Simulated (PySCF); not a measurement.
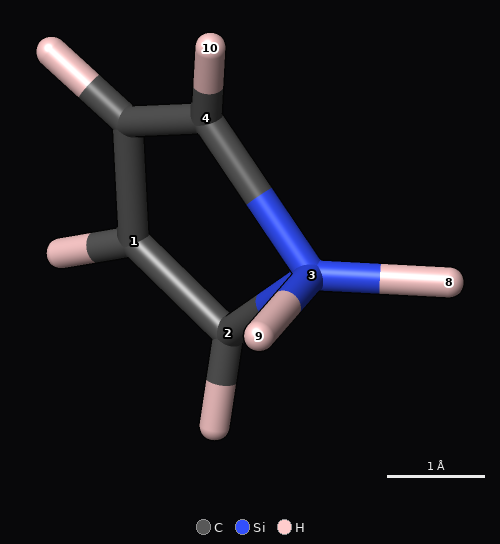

Fig. 1: The structure as given in the input (stick view, seen at a tilt; atoms are numbered from 1 in the order of the input).

NMR shielding calculation of C$_{4}$H$_{6}$Si

System: C$_{4}$H$_{6}$Si (silole), SMILES C1=C[SiH2]C=C1.
Method: GIAO PBE0/pcSseg-1 NMR shielding, non-relativistic, gas phase (PySCF 2.14.0).

The geometry comes from this level: GFN2-xTB, MD frame at 425 fs, 400 K. It belongs to a series of runs on one base structure; here: MD frame at 425 fs, 400 K. Figures and captions count atoms from 1; the log counts them from 0 in places.

**Input**
```
{"job": {"kind": "nmr", "xc": "PBE0", "basis": "pcSseg-1", "pop": false}, "charge": 0, "multiplicity": 1}
C     -1.196600    -0.402200    -0.546600
C     -0.177700     0.472100    -0.153300
Si     1.207900    -0.606600     0.500000
C      0.029800    -2.150100     0.242500
C     -1.138100    -1.789600    -0.249700
H     -2.038900    -0.113700    -1.089000
H     -0.179900     1.415100    -0.584900
H      1.841500    -0.211200     1.699300
H      2.283400    -0.891200    -0.536900
H      0.323000    -3.090600     0.423000
H     -1.854000    -2.506700    -0.610100
```

The first line tells a small driver script what to run in PySCF; the rest is the geometry in Å.

Machine: 1 CPU thread, shared host.

Launch command:
```bash
OMP_NUM_THREADS=1 python <driver script> task.json out
```

**What the program printed**
```
coarse grid: 9688 points
cycle   1  E = -445.0360036909  dE =  6.736e-01  |g| = 3.814e-01  |ddm| = 3.090e+00
cycle   2  E = -445.0228157347  dE =  1.319e-02  |g| = 4.417e-01  |ddm| = 7.873e-01
cycle   3  E = -445.0762070725  dE = -5.339e-02  |g| = 3.395e-02  |ddm| = 4.591e-01
cycle   4  E = -445.0762666871  dE = -5.961e-05  |g| = 3.069e-02  |ddm| = 5.233e-02
cycle   5  E = -445.0765149166  dE = -2.482e-04  |g| = 4.949e-03  |ddm| = 2.986e-02
cycle   6  E = -445.0765216822  dE = -6.766e-06  |g| = 5.814e-04  |ddm| = 6.504e-03
final grid: 88992 points
cycle   7  E = -445.1064961106  dE = -1.974e-05  |g| = 6.084e-03  |ddm| = 2.145e-02
cycle   8  E = -445.1064927201  dE =  3.391e-06  |g| = 6.973e-03  |ddm| = 1.289e-02
cycle   9  E = -445.1065061315  dE = -1.341e-05  |g| = 5.122e-04  |ddm| = 7.363e-03
cycle  10  E = -445.1065061782  dE = -4.668e-08  |g| = 3.208e-04  |ddm| = 8.223e-04
cycle  11  E = -445.1065062050  dE = -2.688e-08  |g| = 3.865e-05  |ddm| = 2.714e-04
cycle  12  E = -445.1065062053  dE = -2.938e-10  |g| = 1.486e-05  |ddm| = 4.686e-05
```

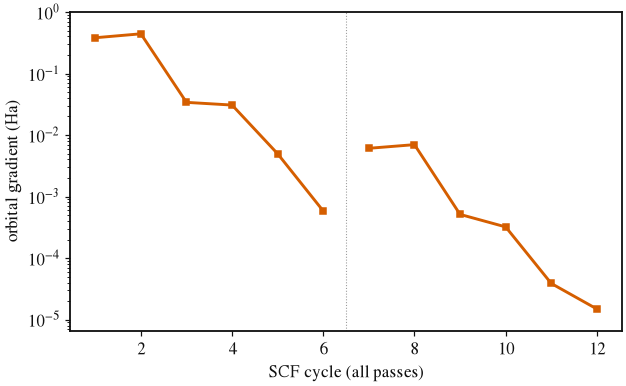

Fig. 2: Convergence of the self-consistent field: orbital gradient against the SCF cycle. The dotted line marks the change from a coarse to the final integration grid. The first 6 cycles use a coarse grid, the final grid takes over at cycle 7, and the field converges after 12 cycles in all.

```
converged SCF energy = -445.1065062053

GIAO shielding tensors (ppm)
atom      isotropic    diamagn.    paramagn.     s11        s22        s33       span
  0 C       13.695     254.130    -240.435   -114.873     14.967    140.990    255.863
  1 C       56.804     256.012    -199.209    -59.398     48.598    181.212    240.610
  2 Si     397.687     879.896    -482.209    338.520    390.113    464.428    125.908
  3 C       40.468     260.994    -220.525    -60.088     14.526    166.967    227.055
  4 C       41.098     255.458    -214.360    -78.715     46.767    155.243    233.957
  5 H       24.532      32.847      -8.315     20.950     24.159     28.487      7.538
  6 H       25.940      32.779      -6.839     24.027     26.069     27.724      3.697
  7 H       27.396      28.977      -1.581     24.111     25.131     32.947      8.836
  8 H       26.777      27.844      -1.067     23.831     24.215     32.286      8.455
  9 H       26.177      32.984      -6.807     22.930     27.011     28.590      5.659
 10 H       24.332      30.492      -6.160     21.605     23.882     27.508      5.903
```

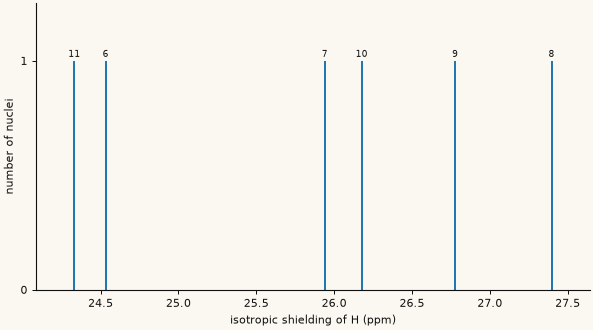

Fig. 3: Isotropic shieldings of the hydrogen nuclei in this fixed geometry, labelled by atom number; shielding grows to the right, so chemical shift grows to the left. The least shielded is H11 (24.3 ppm), the most shielded H8 (27.4 ppm).

**Summary**

| quantity | value |
| --- | --- |
| outcome | converged |
| total energy | −445.106506 hartree |
| HOMO | −6.58 eV |
| LUMO | −1.70 eV |
| dipole moment | 0.39 D |
| isotropic shielding, C | 13.7 to 56.8 ppm |
| isotropic shielding, Si | 397.7 ppm |
| isotropic shielding, H | 24.3 to 27.4 ppm |
| wall time | 19 s |
| peak memory | 0.58 GiB |

Hardware used: one thread of AMD EPYC. The machine was shared with other jobs.
